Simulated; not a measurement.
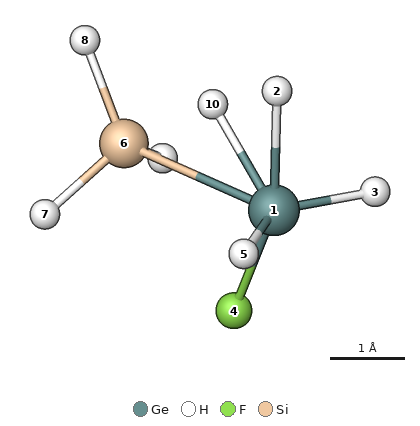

Figure 1. The structure as given in the input (ball-and-stick view, seen at a tilt; atoms are numbered from 1 in the order of the input). Sticks mark near contacts.

# Molecular dynamics, with input and output: GeSiH7F (part 1 of 3)

System: GeSiH7F.
Method: RKS r2SCAN/def2-SVP.

It belongs to a series of runs on one base structure; here: dynamics from the highest image of the converged band. Figures and captions count atoms from 1; the log counts them from 0 in places.

### The program's output
```
Engine: dft, aarch64-unknown-linux-gnu
Functional definition: r2SCAN
  parameter k0 = 0.174
  parameter k1 = 0.065
  parameter a1 = 4.9479
  exchange = r2scan_x(k0 = k0, k1 = k1, a1 = a1)
  correlation = r2scan_c
1101 factors; their error is unknown
mean field evaluation 1: about -67208.1469 eV, gradient 3.7e1 eV
mean field evaluation 2: about -67196.1720 eV, gradient 9.3e1 eV
mean field evaluation 4: about -67210.2545 eV, gradient 4.5e0 eV
mean field evaluation 8: about -67210.2913 eV, gradient 4.6e-2 eV
mean field evaluation 16: about -67210.2131 eV, gradient 3.0e-5 eV
mean field -67210.21313577 eV, -2469.9297760209 hartree, gradient 4.8e-6 eV, S^2 0.000000; 0 other end points of the search recorded, 0 dependent functions left out
the calculation of the forces begins
reference -67210.21314618 eV, -2469.9297764035 hartree; 31, 31 occupied and 68, 68 virtual orbitals, 1101 factors
md step     0: t =     0.00 fs  T =   100.0 K  F+E_penalty+E_count = -67210.21313577 eV  E_kin = 0.103408 eV  conserved = -67210.10972777 eV  (28 SCF iters)
these checks for a lower state are left out or cut short: starts, cluster_reference, orbital_swaps, neighbouring_geometries, increment
1101 factors; their error is unknown
mean field -67210.21166992 eV, -2469.9297221518 hartree, gradient 2.5e-5 eV, S^2 0.000000; 0 other end points of the search recorded, 0 dependent functions left out
the calculation of the forces begins
reference -67210.21168033 eV, -2469.9297225344 hartree; 31, 31 occupied and 68, 68 virtual orbitals, 1101 factors
md step     1: t =     0.50 fs  T =    98.6 K  F+E_penalty+E_count = -67210.21166992 eV  E_kin = 0.101957 eV  conserved = -67210.10971330 eV  (31 SCF iters)
[... from here on the SCF iterations and repeated set-up lines of each step are left out, up to the last step ...]
md step     2: t =     1.00 fs  T =    94.5 K  F+E_penalty+E_count = -67210.20736095 eV  E_kin = 0.097689 eV  conserved = -67210.10967199 eV  (31 SCF iters)
md step     3: t =     1.50 fs  T =    88.2 K  F+E_penalty+E_count = -67210.20086125 eV  E_kin = 0.091250 eV  conserved = -67210.10961094 eV  (30 SCF iters)
md step     4: t =     2.00 fs  T =    80.8 K  F+E_penalty+E_count = -67210.19313606 eV  E_kin = 0.083595 eV  conserved = -67210.10954117 eV  (30 SCF iters)
md step     5: t =     2.50 fs  T =    73.3 K  F+E_penalty+E_count = -67210.18529741 eV  E_kin = 0.075824 eV  conserved = -67210.10947325 eV  (30 SCF iters)
md step     6: t =     3.00 fs  T =    66.7 K  F+E_penalty+E_count = -67210.17842307 eV  E_kin = 0.069005 eV  conserved = -67210.10941837 eV  (30 SCF iters)
md step     7: t =     3.50 fs  T =    61.9 K  F+E_penalty+E_count = -67210.17338216 eV  E_kin = 0.063997 eV  conserved = -67210.10938487 eV  (30 SCF iters)
md step     8: t =     4.00 fs  T =    59.3 K  F+E_penalty+E_count = -67210.17070436 eV  E_kin = 0.061327 eV  conserved = -67210.10937722 eV  (24 SCF iters)
md step     9: t =     4.50 fs  T =    59.1 K  F+E_penalty+E_count = -67210.17051238 eV  E_kin = 0.061118 eV  conserved = -67210.10939468 eV  (31 SCF iters)
md step    10: t =     5.00 fs  T =    61.0 K  F+E_penalty+E_count = -67210.17253076 eV  E_kin = 0.063099 eV  conserved = -67210.10943221 eV  (30 SCF iters)
md step    11: t =     5.50 fs  T =    64.5 K  F+E_penalty+E_count = -67210.17616476 eV  E_kin = 0.066683 eV  conserved = -67210.10948140 eV  (31 SCF iters)
md step    12: t =     6.00 fs  T =    68.8 K  F+E_penalty+E_count = -67210.18063415 eV  E_kin = 0.071102 eV  conserved = -67210.10953200 eV  (30 SCF iters)
md step    13: t =     6.50 fs  T =    73.1 K  F+E_penalty+E_count = -67210.18513666 eV  E_kin = 0.075564 eV  conserved = -67210.10957274 eV  (30 SCF iters)
md step    14: t =     7.00 fs  T =    76.8 K  F+E_penalty+E_count = -67210.18902002 eV  E_kin = 0.079425 eV  conserved = -67210.10959524 eV  (31 SCF iters)
md step    15: t =     7.50 fs  T =    79.6 K  F+E_penalty+E_count = -67210.19193026 eV  E_kin = 0.082338 eV  conserved = -67210.10959177 eV  (31 SCF iters)
md step    16: t =     8.00 fs  T =    81.6 K  F+E_penalty+E_count = -67210.19392992 eV  E_kin = 0.084372 eV  conserved = -67210.10955806 eV  (30 SCF iters)
md step    17: t =     8.50 fs  T =    83.2 K  F+E_penalty+E_count = -67210.19556564 eV  E_kin = 0.086072 eV  conserved = -67210.10949395 eV  (30 SCF iters)
md step    18: t =     9.00 fs  T =    85.6 K  F+E_penalty+E_count = -67210.19787669 eV  E_kin = 0.088475 eV  conserved = -67210.10940210 eV  (28 SCF iters)
md step    19: t =     9.50 fs  T =    90.0 K  F+E_penalty+E_count = -67210.20234494 eV  E_kin = 0.093056 eV  conserved = -67210.10928863 eV  (30 SCF iters)
md step    20: t =    10.00 fs  T =    98.3 K  F+E_penalty+E_count = -67210.21078881 eV  E_kin = 0.101625 eV  conserved = -67210.10916419 eV  (30 SCF iters)
md step    21: t =    10.50 fs  T =   112.3 K  F+E_penalty+E_count = -67210.22520901 eV  E_kin = 0.116169 eV  conserved = -67210.10903952 eV  (30 SCF iters)
md step    22: t =    11.00 fs  T =   134.1 K  F+E_penalty+E_count = -67210.24761770 eV  E_kin = 0.138690 eV  conserved = -67210.10892735 eV  (29 SCF iters)
md step    23: t =    11.50 fs  T =   165.4 K  F+E_penalty+E_count = -67210.27985862 eV  E_kin = 0.171019 eV  conserved = -67210.10884005 eV  (29 SCF iters)
md step    24: t =    12.00 fs  T =   207.6 K  F+E_penalty+E_count = -67210.32342947 eV  E_kin = 0.214636 eV  conserved = -67210.10879332 eV  (30 SCF iters)
md step    25: t =    12.50 fs  T =   261.5 K  F+E_penalty+E_count = -67210.37926775 eV  E_kin = 0.270455 eV  conserved = -67210.10881258 eV  (30 SCF iters)
md step    26: t =    13.00 fs  T =   327.3 K  F+E_penalty+E_count = -67210.44741637 eV  E_kin = 0.338475 eV  conserved = -67210.10894150 eV  (29 SCF iters)
md step    27: t =    13.50 fs  T =   403.5 K  F+E_penalty+E_count = -67210.52645709 eV  E_kin = 0.417212 eV  conserved = -67210.10924523 eV  (29 SCF iters)
md step    28: t =    14.00 fs  T =   486.3 K  F+E_penalty+E_count = -67210.61269023 eV  E_kin = 0.502898 eV  conserved = -67210.10979241 eV  (28 SCF iters)
md step    29: t =    14.50 fs  T =   569.4 K  F+E_penalty+E_count = -67210.69941487 eV  E_kin = 0.588845 eV  conserved = -67210.11057028 eV  (28 SCF iters)
md step    30: t =    15.00 fs  T =   644.3 K  F+E_penalty+E_count = -67210.77757211 eV  E_kin = 0.666253 eV  conserved = -67210.11131956 eV  (28 SCF iters)
md step    31: t =    15.50 fs  T =   704.6 K  F+E_penalty+E_count = -67210.84000302 eV  E_kin = 0.728586 eV  conserved = -67210.11141745 eV  (28 SCF iters)
md step    32: t =    16.00 fs  T =   754.3 K  F+E_penalty+E_count = -67210.89026911 eV  E_kin = 0.779995 eV  conserved = -67210.11027447 eV  (29 SCF iters)
md step    33: t =    16.50 fs  T =   813.2 K  F+E_penalty+E_count = -67210.94934158 eV  E_kin = 0.840866 eV  conserved = -67210.10847520 eV  (30 SCF iters)
md step    34: t =    17.00 fs  T =   906.1 K  F+E_penalty+E_count = -67211.04495430 eV  E_kin = 0.936950 eV  conserved = -67210.10800456 eV  (29 SCF iters)
md step    35: t =    17.50 fs  T =  1038.4 K  F+E_penalty+E_count = -67211.18355368 eV  E_kin = 1.073773 eV  conserved = -67210.10978066 eV  (29 SCF iters)
md step    36: t =    18.00 fs  T =  1185.9 K  F+E_penalty+E_count = -67211.33839223 eV  E_kin = 1.226268 eV  conserved = -67210.11212401 eV  (29 SCF iters)
md step    37: t =    18.50 fs  T =  1314.9 K  F+E_penalty+E_count = -67211.47288472 eV  E_kin = 1.359720 eV  conserved = -67210.11316454 eV  (29 SCF iters)
md step    38: t =    19.00 fs  T =  1407.6 K  F+E_penalty+E_count = -67211.56824581 eV  E_kin = 1.455525 eV  conserved = -67210.11272047 eV  (26 SCF iters)
md step    39: t =    19.50 fs  T =  1466.7 K  F+E_penalty+E_count = -67211.62829512 eV  E_kin = 1.516727 eV  conserved = -67210.11156820 eV  (29 SCF iters)
md step    40: t =    20.00 fs  T =  1507.3 K  F+E_penalty+E_count = -67211.66902612 eV  E_kin = 1.558633 eV  conserved = -67210.11039345 eV  (29 SCF iters)
md step    41: t =    20.50 fs  T =  1545.8 K  F+E_penalty+E_count = -67211.70796899 eV  E_kin = 1.598432 eV  conserved = -67210.10953716 eV  (29 SCF iters)
md step    42: t =    21.00 fs  T =  1594.8 K  F+E_penalty+E_count = -67211.75826778 eV  E_kin = 1.649132 eV  conserved = -67210.10913535 eV  (29 SCF iters)
md step    43: t =    21.50 fs  T =  1660.2 K  F+E_penalty+E_count = -67211.82602058 eV  E_kin = 1.716742 eV  conserved = -67210.10927857 eV  (29 SCF iters)
md step    44: t =    22.00 fs  T =  1739.4 K  F+E_penalty+E_count = -67211.90869233 eV  E_kin = 1.798628 eV  conserved = -67210.11006449 eV  (29 SCF iters)
md step    45: t =    22.50 fs  T =  1820.3 K  F+E_penalty+E_count = -67211.99386497 eV  E_kin = 1.882358 eV  conserved = -67210.11150702 eV  (29 SCF iters)
md step    46: t =    23.00 fs  T =  1882.5 K  F+E_penalty+E_count = -67212.05988616 eV  E_kin = 1.946657 eV  conserved = -67210.11322908 eV  (29 SCF iters)
md step    47: t =    23.50 fs  T =  1903.9 K  F+E_penalty+E_count = -67212.08288125 eV  E_kin = 1.968785 eV  conserved = -67210.11409618 eV  (28 SCF iters)
md step    48: t =    24.00 fs  T =  1878.2 K  F+E_penalty+E_count = -67212.05467908 eV  E_kin = 1.942161 eV  conserved = -67210.11251786 eV  (28 SCF iters)
md step    49: t =    24.50 fs  T =  1832.6 K  F+E_penalty+E_count = -67212.00387590 eV  E_kin = 1.895052 eV  conserved = -67210.10882346 eV  (29 SCF iters)
md step    50: t =    25.00 fs  T =  1817.6 K  F+E_penalty+E_count = -67211.98642543 eV  E_kin = 1.879508 eV  conserved = -67210.10691762 eV  (28 SCF iters)
md step    51: t =    25.50 fs  T =  1857.1 K  F+E_penalty+E_count = -67212.02971155 eV  E_kin = 1.920416 eV  conserved = -67210.10929585 eV  (28 SCF iters)
md step    52: t =    26.00 fs  T =  1921.1 K  F+E_penalty+E_count = -67212.09926179 eV  E_kin = 1.986526 eV  conserved = -67210.11273591 eV  (28 SCF iters)
md step    53: t =    26.50 fs  T =  1961.5 K  F+E_penalty+E_count = -67212.14210580 eV  E_kin = 2.028345 eV  conserved = -67210.11376075 eV  (28 SCF iters)
md step    54: t =    27.00 fs  T =  1958.4 K  F+E_penalty+E_count = -67212.13773675 eV  E_kin = 2.025173 eV  conserved = -67210.11256403 eV  (28 SCF iters)
md step    55: t =    27.50 fs  T =  1923.9 K  F+E_penalty+E_count = -67212.10016632 eV  E_kin = 1.989456 eV  conserved = -67210.11071028 eV  (28 SCF iters)
md step    56: t =    28.00 fs  T =  1882.7 K  F+E_penalty+E_count = -67212.05607631 eV  E_kin = 1.946852 eV  conserved = -67210.10922400 eV  (28 SCF iters)
md step    57: t =    28.50 fs  T =  1856.6 K  F+E_penalty+E_count = -67212.02832102 eV  E_kin = 1.919901 eV  conserved = -67210.10842032 eV  (25 SCF iters)
md step    58: t =    29.00 fs  T =  1858.0 K  F+E_penalty+E_count = -67212.02961426 eV  E_kin = 1.921270 eV  conserved = -67210.10834399 eV  (28 SCF iters)
md step    59: t =    29.50 fs  T =  1887.8 K  F+E_penalty+E_count = -67212.06112926 eV  E_kin = 1.952138 eV  conserved = -67210.10899095 eV  (28 SCF iters)
md step    60: t =    30.00 fs  T =  1936.1 K  F+E_penalty+E_count = -67212.11245018 eV  E_kin = 2.002097 eV  conserved = -67210.11035296 eV  (28 SCF iters)
md step    61: t =    30.50 fs  T =  1982.7 K  F+E_penalty+E_count = -67212.16244021 eV  E_kin = 2.050264 eV  conserved = -67210.11217670 eV  (28 SCF iters)
md step    62: t =    31.00 fs  T =  2002.5 K  F+E_penalty+E_count = -67212.18430081 eV  E_kin = 2.070703 eV  conserved = -67210.11359805 eV  (28 SCF iters)
md step    63: t =    31.50 fs  T =  1979.7 K  F+E_penalty+E_count = -67212.16015564 eV  E_kin = 2.047142 eV  conserved = -67210.11301357 eV  (28 SCF iters)
md step    64: t =    32.00 fs  T =  1928.7 K  F+E_penalty+E_count = -67212.10407887 eV  E_kin = 1.994380 eV  conserved = -67210.10969934 eV  (28 SCF iters)
md step    65: t =    32.50 fs  T =  1896.9 K  F+E_penalty+E_count = -67212.06813131 eV  E_kin = 1.961570 eV  conserved = -67210.10656163 eV  (29 SCF iters)
md step    66: t =    33.00 fs  T =  1924.7 K  F+E_penalty+E_count = -67212.09795891 eV  E_kin = 1.990321 eV  conserved = -67210.10763833 eV  (29 SCF iters)
md step    67: t =    33.50 fs  T =  1998.7 K  F+E_penalty+E_count = -67212.17820515 eV  E_kin = 2.066778 eV  conserved = -67210.11142695 eV  (28 SCF iters)
md step    68: t =    34.00 fs  T =  2068.3 K  F+E_penalty+E_count = -67212.25236420 eV  E_kin = 2.138811 eV  conserved = -67210.11355306 eV  (28 SCF iters)
md step    69: t =    34.50 fs  T =  2099.6 K  F+E_penalty+E_count = -67212.28417756 eV  E_kin = 2.171182 eV  conserved = -67210.11299578 eV  (28 SCF iters)
md step    70: t =    35.00 fs  T =  2094.5 K  F+E_penalty+E_count = -67212.27716347 eV  E_kin = 2.165928 eV  conserved = -67210.11123580 eV  (28 SCF iters)
md step    71: t =    35.50 fs  T =  2075.3 K  F+E_penalty+E_count = -67212.25566654 eV  E_kin = 2.146061 eV  conserved = -67210.10960509 eV  (28 SCF iters)
md step    72: t =    36.00 fs  T =  2065.4 K  F+E_penalty+E_count = -67212.24438337 eV  E_kin = 2.135763 eV  conserved = -67210.10862073 eV  (29 SCF iters)
md step    73: t =    36.50 fs  T =  2079.6 K  F+E_penalty+E_count = -67212.25885628 eV  E_kin = 2.150480 eV  conserved = -67210.10837582 eV  (29 SCF iters)
md step    74: t =    37.00 fs  T =  2121.8 K  F+E_penalty+E_count = -67212.30299851 eV  E_kin = 2.194128 eV  conserved = -67210.10887078 eV  (29 SCF iters)
md step    75: t =    37.50 fs  T =  2184.3 K  F+E_penalty+E_count = -67212.36887616 eV  E_kin = 2.258775 eV  conserved = -67210.11010067 eV  (26 SCF iters)
md step    76: t =    38.00 fs  T =  2248.7 K  F+E_penalty+E_count = -67212.43721372 eV  E_kin = 2.325299 eV  conserved = -67210.11191442 eV  (28 SCF iters)
md step    77: t =    38.50 fs  T =  2289.1 K  F+E_penalty+E_count = -67212.48080362 eV  E_kin = 2.367142 eV  conserved = -67210.11366116 eV  (28 SCF iters)
md step    78: t =    39.00 fs  T =  2284.3 K  F+E_penalty+E_count = -67212.47599298 eV  E_kin = 2.362122 eV  conserved = -67210.11387102 eV  (28 SCF iters)
md step    79: t =    39.50 fs  T =  2237.3 K  F+E_penalty+E_count = -67212.42479141 eV  E_kin = 2.313544 eV  conserved = -67210.11124699 eV  (28 SCF iters)
md step    80: t =    40.00 fs  T =  2188.2 K  F+E_penalty+E_count = -67212.37027535 eV  E_kin = 2.262744 eV  conserved = -67210.10753121 eV  (28 SCF iters)
md step    81: t =    40.50 fs  T =  2185.5 K  F+E_penalty+E_count = -67212.36720700 eV  E_kin = 2.259973 eV  conserved = -67210.10723443 eV  (29 SCF iters)
md step    82: t =    41.00 fs  T =  2233.0 K  F+E_penalty+E_count = -67212.41986448 eV  E_kin = 2.309128 eV  conserved = -67210.11073648 eV  (27 SCF iters)
md step    83: t =    41.50 fs  T =  2285.5 K  F+E_penalty+E_count = -67212.47702266 eV  E_kin = 2.363408 eV  conserved = -67210.11361430 eV  (27 SCF iters)
md step    84: t =    42.00 fs  T =  2300.3 K  F+E_penalty+E_count = -67212.49233813 eV  E_kin = 2.378669 eV  conserved = -67210.11366931 eV  (27 SCF iters)
md step    85: t =    42.50 fs  T =  2270.3 K  F+E_penalty+E_count = -67212.45972726 eV  E_kin = 2.347703 eV  conserved = -67210.11202442 eV  (27 SCF iters)
md step    86: t =    43.00 fs  T =  2215.3 K  F+E_penalty+E_count = -67212.40099138 eV  E_kin = 2.290778 eV  conserved = -67210.11021290 eV  (27 SCF iters)
md step    87: t =    43.50 fs  T =  2160.5 K  F+E_penalty+E_count = -67212.34308297 eV  E_kin = 2.234113 eV  conserved = -67210.10897008 eV  (27 SCF iters)
md step    88: t =    44.00 fs  T =  2124.6 K  F+E_penalty+E_count = -67212.30545378 eV  E_kin = 2.196988 eV  conserved = -67210.10846623 eV  (28 SCF iters)
md step    89: t =    44.50 fs  T =  2115.4 K  F+E_penalty+E_count = -67212.29618886 eV  E_kin = 2.187487 eV  conserved = -67210.10870222 eV  (28 SCF iters)
md step    90: t =    45.00 fs  T =  2129.2 K  F+E_penalty+E_count = -67212.31148565 eV  E_kin = 2.201810 eV  conserved = -67210.10967590 eV  (27 SCF iters)
md step    91: t =    45.50 fs  T =  2151.3 K  F+E_penalty+E_count = -67212.33592290 eV  E_kin = 2.224615 eV  conserved = -67210.11130793 eV  (27 SCF iters)
md step    92: t =    46.00 fs  T =  2158.0 K  F+E_penalty+E_count = -67212.34465163 eV  E_kin = 2.231524 eV  conserved = -67210.11312801 eV  (27 SCF iters)
md step    93: t =    46.50 fs  T =  2125.8 K  F+E_penalty+E_count = -67212.31210886 eV  E_kin = 2.198232 eV  conserved = -67210.11387712 eV  (27 SCF iters)
md step    94: t =    47.00 fs  T =  2049.9 K  F+E_penalty+E_count = -67212.23175245 eV  E_kin = 2.119774 eV  conserved = -67210.11197812 eV  (27 SCF iters)
md step    95: t =    47.50 fs  T =  1961.8 K  F+E_penalty+E_count = -67212.13677870 eV  E_kin = 2.028690 eV  conserved = -67210.10808836 eV  (27 SCF iters)
md step    96: t =    48.00 fs  T =  1913.9 K  F+E_penalty+E_count = -67212.08562305 eV  E_kin = 1.979127 eV  conserved = -67210.10649630 eV  (28 SCF iters)
md step    97: t =    48.50 fs  T =  1926.2 K  F+E_penalty+E_count = -67212.10116066 eV  E_kin = 1.991845 eV  conserved = -67210.10931553 eV  (28 SCF iters)
```

The r2SCAN/def2-SVP dynamics run behind this (10 atoms in its input) needed 5.1 min (wall time) on 4 threads of Arm Neoverse V2, with a peak memory of 0.17 GiB. Command: `dft run input.yaml --threads 4 --pin off --max-ram 5120MiB --backend cpu --events-out ev --progress --plain --runs-dir out`. The host was shared, and the program was a development build.
